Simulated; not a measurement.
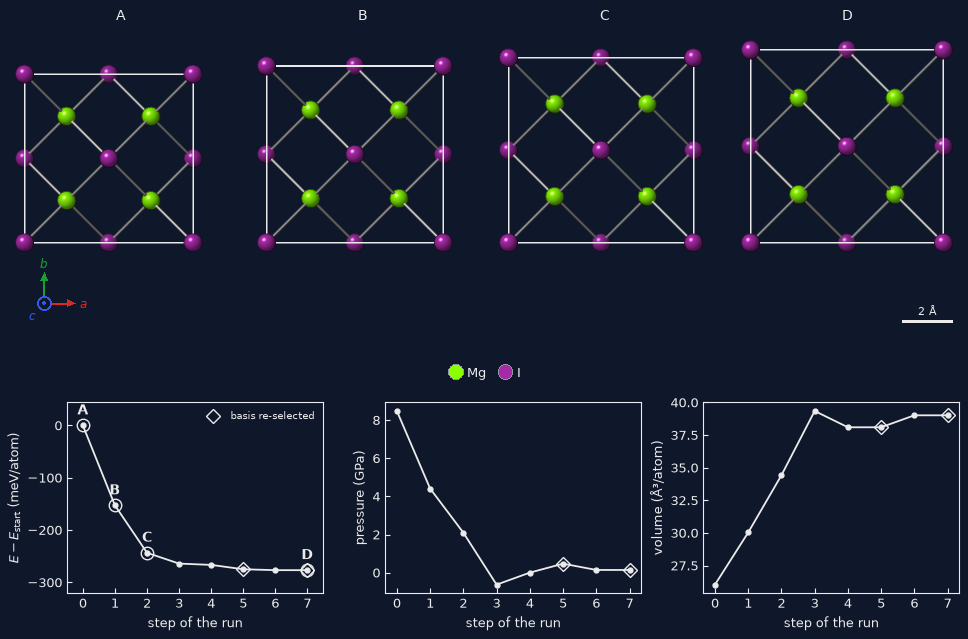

Frames of a relaxation of crystalline Mg2I (built on the fluorite_225 type) (coarse preliminary run), marked on the history of the run. The picture is a ball-and-stick view of the conventional cell (4 times the calculation's cell), seen along the c axis. Lengths and directions refer to the drawn axes.

Case: anti-fluorite type (Fm-3m, No. 225).

Computed with an electronic-structure code, DFT PBE, scalar-relativistic, plane waves, PAW. Set-up: plane-wave cutoff 420 eV; k-point mesh 4 × 4 × 4; occupations gaussian; smearing width 0.1 eV; no spin polarisation; cell and atoms relaxed; force threshold 0.04 eV/Å; at most 70 steps.

**Describe the path.**

The atoms keep their places relative to the cell (all moves are under 0.005 Å). Cell: a = b = c 6.786 → 7.765 Å (+14.4 %). Volume +49.8 %. Some distances before and after: I–Mg 2.938 → 3.362 Å. The space group stays Fm-3m (No. 225). Over 5 accepted moves (7 points after the start) the energy falls by 277 meV per atom. All forces vanish by symmetry, so only the cell relaxes. Pressure: 8.48 GPa at the start and 0.14 GPa at the end. The SCF was repeated twice at an unchanged geometry on a basis and grid sized afresh for the cell, which shifted the energy by 8.4 meV per atom at most. The run took 11 s on 1 thread of Arm Neoverse V2 (shared host), peak memory 0.35 GiB. Energy changes below include the shifts from bases selected anew. From step 0 to 1: volume +15.3 %, energy −153 meV per atom. From step 1 to 2: volume +14.6 %, energy −90.5 meV per atom. From step 2 to 7: volume +13.3 %, energy −33.2 meV per atom.

```csv
step,"E − E(0), meV/atom","pressure, GPa","volume, Å³/atom",note
0,0.00,8.48,26.042,
1,-152.83,4.41,30.039,
2,-243.35,2.10,34.425,
3,-263.98,-0.62,39.348,
4,-266.46,0.01,38.100,
5,-274.81,0.47,38.100,"same geometry, new basis"
6,-276.53,0.15,39.018,
7,-276.57,0.14,39.018,"same geometry, new basis"
```
